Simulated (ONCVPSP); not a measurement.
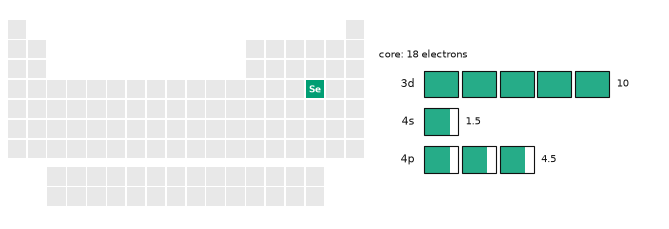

*Left, the place of selenium in the periodic table; right, the valence shells of the reference configuration: a box for each of the 2l + 1 orbitals, shaded by the share of the shell that is filled, with the electron count at the right.*

**Run report: Se, pseudopotential generation**

Selenium (Se, Z = 34), core [Ar], reference valence 3d10 4s1.5 4p4.5, valence charge 16. Level asked for: ONCV potential, PBE, scalar-relativistic, made with ONCVPSP 4.0.1.

## Input
```
# ATOM AND REFERENCE CONFIGURATION
# atsym  z   nc   nv     iexc    psfile
  Se 34.00    5    3        4      upf
#
#   n    l    f
    1    0    2.00
    2    0    2.00
    2    1    6.00
    3    0    2.00
    3    1    6.00
    3    2   10.00
    4    0    1.50
    4    1    4.50
#
# PSEUDOPOTENTIAL AND OPTIMIZATION
# lmax
    2
#
#   l,   rc,      ep,       ncon, nbas, qcut
    0    1.40    0.00    4    8    4.40
    1    0.75    0.00    3    6   10.20
    2    0.80    0.00    3    8   16.70
#
# LOCAL POTENTIAL
# lloc, lpopt,  rc(5),   dvloc0
    4    5    0.55   -1.00
#
# VANDERBILT-KLEINMAN-BYLANDER PROJECTORs
# l, nproj, debl
    0    2    2.80
    1    2    1.30
    2    1    1.30
#
# MODEL CORE CHARGE
# icmod, fcfact, rcfact
    0    0.00    0.00
#
# LOG DERIVATIVE ANALYSIS
# epsh1, epsh2, depsh
   -3.00    5.00    0.02
#
# OUTPUT GRID
# rlmax, drl
    6.00    0.01
#
# TEST CONFIGURATIONS
# ncnf
    4
# nvcnf
#   n    l    f
    3
    3    2   10.00
    4    0    2.00
    4    1    4.00
#
    3
    3    2   10.00
    4    0    2.00
    4    1    3.00
#
    3
    3    2   10.00
    4    0    2.00
    4    1    2.00
#
    3
    3    2   10.00
    4    0    1.00
    4    1    5.00
#
```

Hardware: 1 CPU thread, shared host.

Launched with:
```bash
oncvpsp.x < Se.dat > Se.out
```

## Log (extracts)
```
ONCVPSP  (Optimized Norm-Conservinng Vanderbilt PSeudopotential)
scalar-relativistic version 4.0.1

#   n    l    f        energy (Ha)
    1    0    2.00    -4.5958626E+02
    2    0    2.00    -5.9093438E+01
    2    1    6.00    -5.1979217E+01
    3    0    2.00    -7.8768673E+00
    3    1    6.00    -5.6521696E+00
    3    2   10.00    -1.9818995E+00
    4    0    1.50    -6.5074975E-01
    4    1    4.50    -2.5080195E-01

Reference configufation results
  iterations    24
  all-electron total energy (Ha)   -2.42976450D+03

Begin loop to  construct optimized pseudo wave functions
and semi-local pseudopoentials for all angular momenta

   Wellstate for l =  0  n =  6
     eigenvalue =   2.1493
     asymptotic potential =   2.6493
     half-point radius =  3.5566

Calculating optimized projector #   1

 for l=   0

    Fraction of norm inside rc  0.295116
    Optimizing pswf for qcut=   4.41 a_B^-1,  ecut=   9.73 Ha
    Residual kinetic energy error=  2.82D-03 Ha

    Energy error per electron        Cutoff
         Ha          eV             Ha
         0.01000     0.27211        7.91
         0.00100     0.02721       15.13
         0.00010     0.00272       44.28
         0.00001     0.00027       78.08

Calculating optimized projector #   2

 for l=   0

    Fraction of norm inside rc  0.083291
    Optimizing pswf for qcut=   4.41 a_B^-1,  ecut=   9.73 Ha
    Residual kinetic energy error=  7.45D-03 Ha

    Energy error per electron        Cutoff
         Ha          eV             Ha
         0.01000     0.27211        9.30
         0.00100     0.02721       58.23
         0.00010     0.00272      115.69
         0.00001     0.00027      134.42

   Wellstate for l =  1  n =  5
     eigenvalue =   1.0492
     asymptotic potential =   1.5492
     half-point radius =  3.4318

Calculating optimized projector #   1

 for l=   1

    Fraction of norm inside rc  0.029606
    Optimizing pswf for qcut=  10.22 a_B^-1,  ecut=  52.18 Ha
    Residual kinetic energy error=  1.50D+01 Ha
 ERROR pspot:  first pseudo wave function has node,          program will stop
 ERROR pspot: try changing psp parameters for this l
```

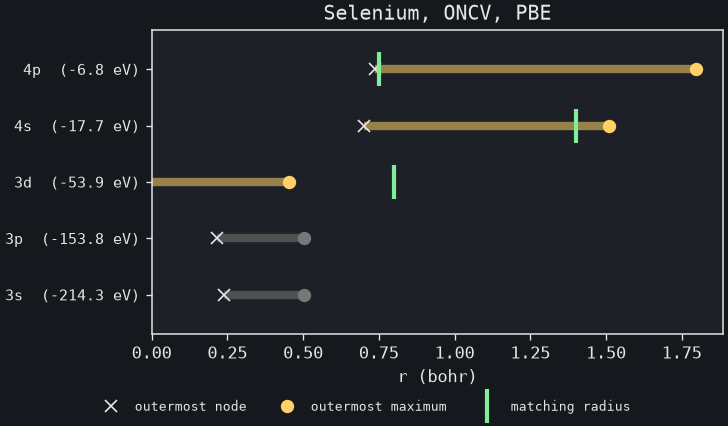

*Outer shells of the all-electron reference atom: each bar runs from the outermost node (or the nucleus) to the outermost maximum of u(r); the tick is the radius chosen for the pseudo-wave. Shells without a tick have no pseudo-wave of their own. Levels, nodes and maxima are from ld1.x, scalar-relativistic.*

- Radii against the shells: 3d: 0.80 bohr, outside the maximum; 4s: 1.40 bohr, between node and maximum; 4p: 0.75 bohr, between node and maximum.

## Outcome

| quantity | value |
| --- | --- |
| outcome | ended with an error |
| wall time | 3.1 s |

## What went wrong

The generator stopped with the message “ERROR pspot: first pseudo wave function has node, program will stop”. In words: the optimised pseudo-wave of the first projector has a node, so the radial equation cannot be inverted for a potential. It was at work on the p channel when it stopped.
